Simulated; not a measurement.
**C₂H₅NO (SMILES C=NCO): density, localisation and related maps**

Input

```
crystal:
  periodic: [false, false, false]
  atoms:
    - { symbol: C, position_ang: [-1.3691, -0.2547, 0.1798] }
    - { symbol: "N", position_ang: [-0.4844, -0.3973, -0.6941] }
    - { symbol: C, position_ang: [0.6902, 0.3639, -0.3944] }
    - { symbol: O, position_ang: [1.5414, -0.1691, 0.6877] }
    - { symbol: H, position_ang: [-2.3813, -0.732, 0.0262] }
    - { symbol: H, position_ang: [-1.3186, 0.4599, 1.0511] }
    - { symbol: H, position_ang: [0.523, 1.4133, -0.15] }
    - { symbol: H, position_ang: [1.4079, 0.3871, -1.2711] }
    - { symbol: H, position_ang: [1.4793, -1.1174, 0.5478] }
basis:
  gaussian: { orbitals: def2-SVP }
hamiltonian:
  xc: pbe
  dispersion: d4
relax:
  f_tol: 0.015
  max_steps: 40
output:
  orbitals: {}
```

Run with:

```sh
dft run input.yaml --threads 1 --pin off --max-ram 2048MiB --backend cpu --events-out ev --progress --plain --runs-dir out
```

The fields are those of the relaxed geometry.

All numbers below come from RKS PBE-D4/def2-SVP.

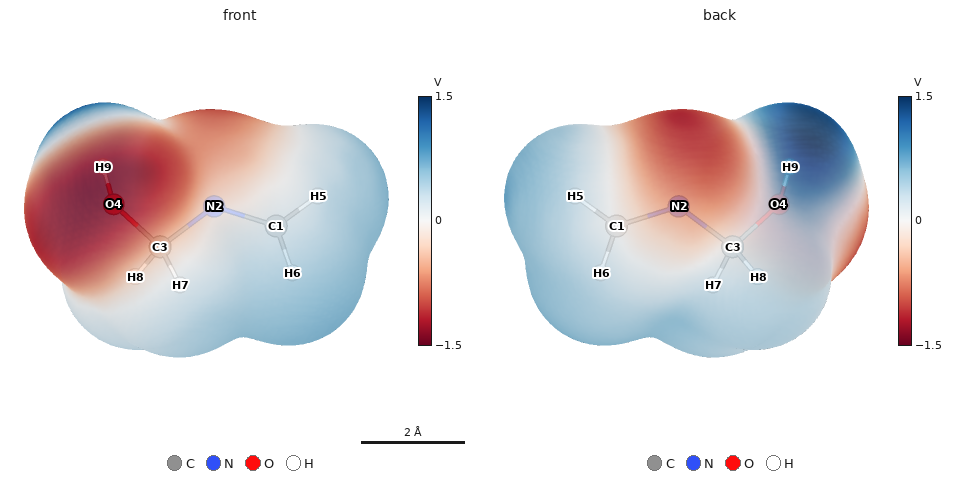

Figure 1. The electrostatic potential painted on the density surface at 0.001 e/bohr³, seen from the front and from behind; the colour scale runs from red (negative) to blue (positive).

Q: Describe the electrostatic potential map.

A: The most negative region (about −1.4 V) lies over O4, the most positive (about +1.5 V) over H9. O4 is a likely acceptor of a hydrogen bond.

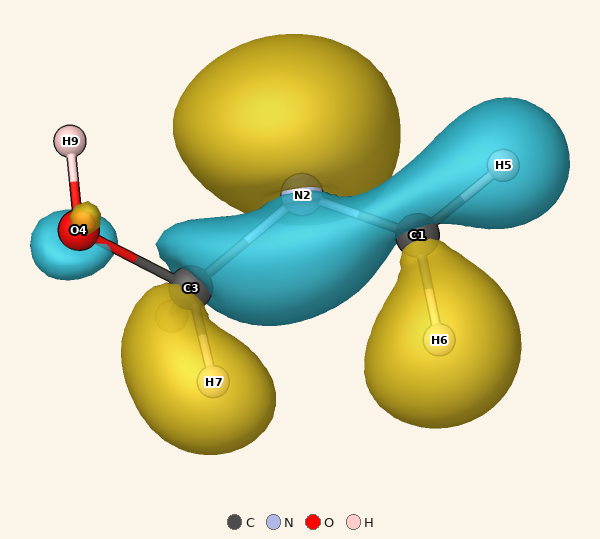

Figure 2. The HOMO at ±0.1 Å⁻³ᐟ² (yellow and cyan are the two phases), seen across its widest extent.

Q: What is the character of this orbital?

A: It lies mainly on N2 (about 60 %), C1 (about 10 %), C3 (about 10 %) and H6 (about 5 %). Its energy is −6.04 eV.

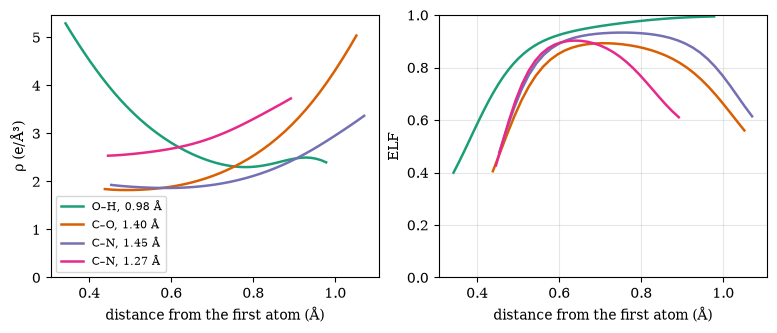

Figure 3. Electron density and ELF along straight lines between neighbouring atoms. The curves leave out the atomic cores.

Q: What kind of bonding do the profiles show?

A: O–H (0.98 Å): ρ at the midpoint is about 3.6 e/Å³; the ELF climbs to about 1 towards the hydrogen, as it does in any bond to H; an ordinary covalent bond to hydrogen.
C–O (1.40 Å): the density is about 2.1 e/Å³ at the midpoint, with its minimum of 1.8 e/Å³ about 0.5 Å from C; the ELF peaks at about 0.90 between the atoms: a shared but strongly polarised pair.
C–N (1.45 Å): ρ at the midpoint is about 2 e/Å³; the ELF peaks at about 0.95 between the atoms; a covalent bond.
C–N (1.27 Å): ρ is about 2.7 e/Å³ halfway; the ELF peaks at about 0.90 between the atoms, as expected for localised, covalent bonding.

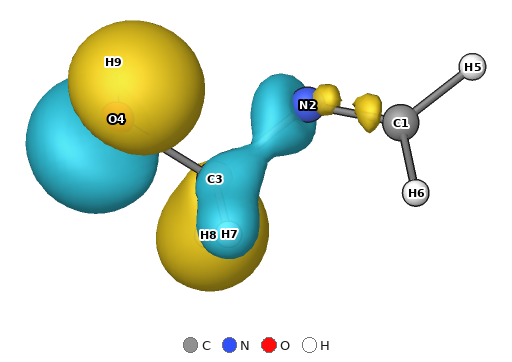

Figure 4. The HOMO−1 at ±0.15 Å⁻³ᐟ² (yellow and cyan are the two phases), seen at a tilt.

Q: Describe this orbital and give its energy.

A: It lies mainly on O4 (about 70 %), C3 (about 10 %) and H8 (about 10 %); largely a lone pair of O4. Its energy is −6.10 eV.

Time and hardware: the PBE-D4/def2-SVP relaxation behind this (9 atoms in its input) took 38 s of wall time on one thread of Arm Neoverse V2. The host was shared, so the time is rough. The program was a development build.
